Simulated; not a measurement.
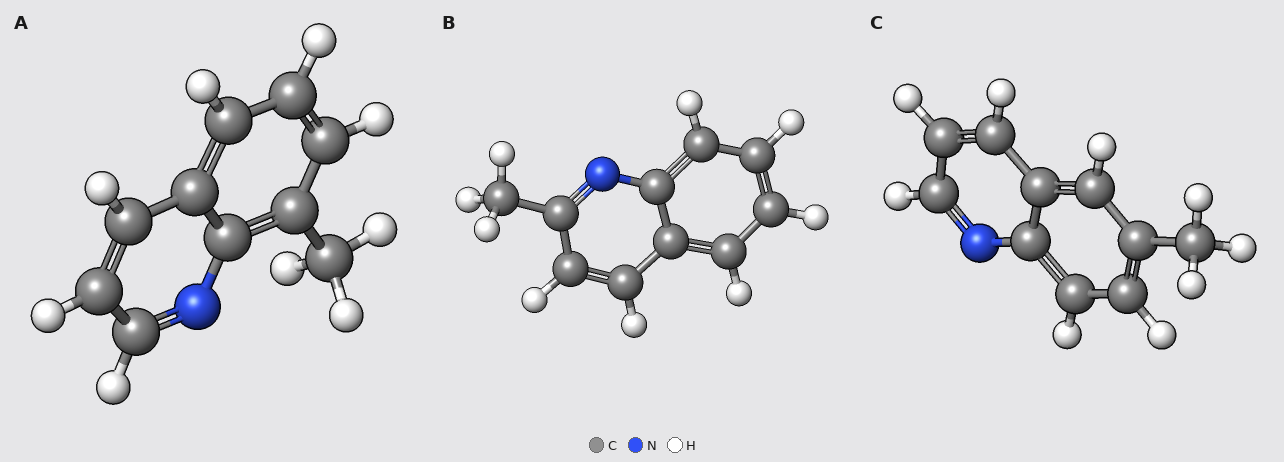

Simulated data, not a measurement (program: the program).

Q: Match each picture to its SMILES.
(1) Cc1ccc2ncccc2c1
(2) Cc1ccc2ccccc2n1
(3) Cc1cccc2cccnc12

A: A is (3), B is (2), C is (1).

Run times: 3 timed runs behind this took 7.5 to 22 s of wall time each, on one NVIDIA H100 GPU, with 4 threads of AMD EPYC 7R13. Shared hosts and GPUs; development build.
